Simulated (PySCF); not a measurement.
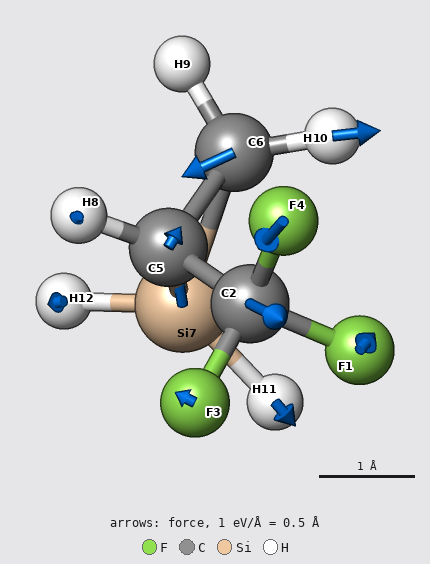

Starting geometry of C3H5F3Si with the computed forces as blue arrows. The picture is a ball-and-stick view, seen from a free direction.

The start comes from GFN2-xTB. Its atoms were then displaced at random by about 0.01 Å.

These are results of PySCF, PBE0-D3(BJ)/def2-SVP geometry optimisation, gas phase, not measurements. 

What follows when this structure is relaxed?

Answer. It isn't relaxed: the largest force vector, on C2, is 2.06 eV/Å. The final displacements follow the starting forces only in part (cosine between the two patterns 0.30). The atom that moves furthest after the best rigid fit is F1 (0.13 Å). By element the largest moves are F 0.13 Å, H 0.12 Å, C 0.06 Å, Si 0.05 Å. Near-neighbour distances that change, for instance: C2–F4 1.387 → 1.341 Å, Si7–H11 1.444 → 1.480 Å, C6–H10 1.069 → 1.096 Å, Si7–H12 1.457 → 1.482 Å. Bond angles that change, for instance: Si7–C5–H8 123.4° → 116.9°, Si7–C6–H10 120.4° → 116.7°, C2–C5–Si7 119.4° → 122.9°. Over 14 geometry steps the energy falls by 3.36 kcal/mol.

Cost: the PBE0-D3(BJ)/def2-SVP geometry optimisation behind this (12 atoms in its input) took 1.7 min of wall time on one thread of Arm Neoverse V1, with a peak memory of 0.54 GiB. The host was shared with other jobs.
